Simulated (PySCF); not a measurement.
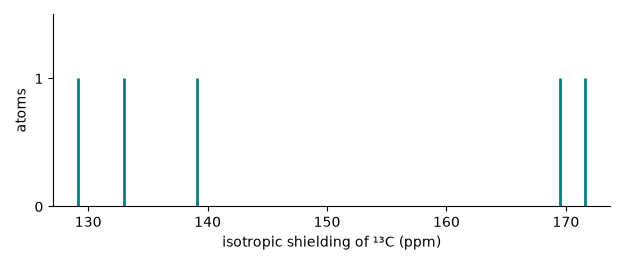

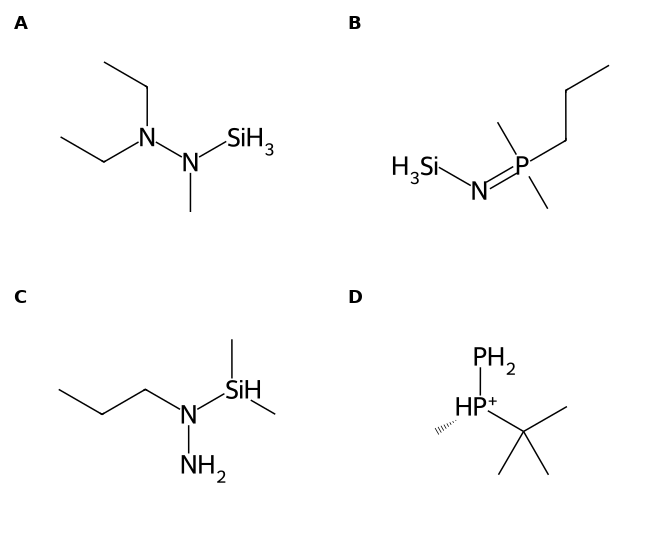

The sticks are computed shieldings of one of the molecules, for one fixed geometry (GFN2-xTB) with near-equal lines merged to their mean. Low shielding means a high chemical shift. Method: GIAO PBE0/pcSseg-1 NMR shielding, non-relativistic, gas phase (PySCF 2.14.0).

Which molecule gives this pattern?

A, `CCN(CC)N(C)[SiH3]`. Its 5 C atoms give lines at 129.2, 133.0, 139.1, 169.5, 171.6 ppm.

The geometry is semi-empirical. Around P, Si such bond lengths and angles can be off by a tenth of an ångström or more and by several degrees, and values that hang on the shape move with them.

Time and hardware: 4 timed runs behind this (PBE0/pcSseg-1 NMR shielding; inputs of 22 to 24 atoms) took 45 to 57 s of wall time each, on one thread of Arm Neoverse V1. The hosts were shared with other jobs, which can slow a run.
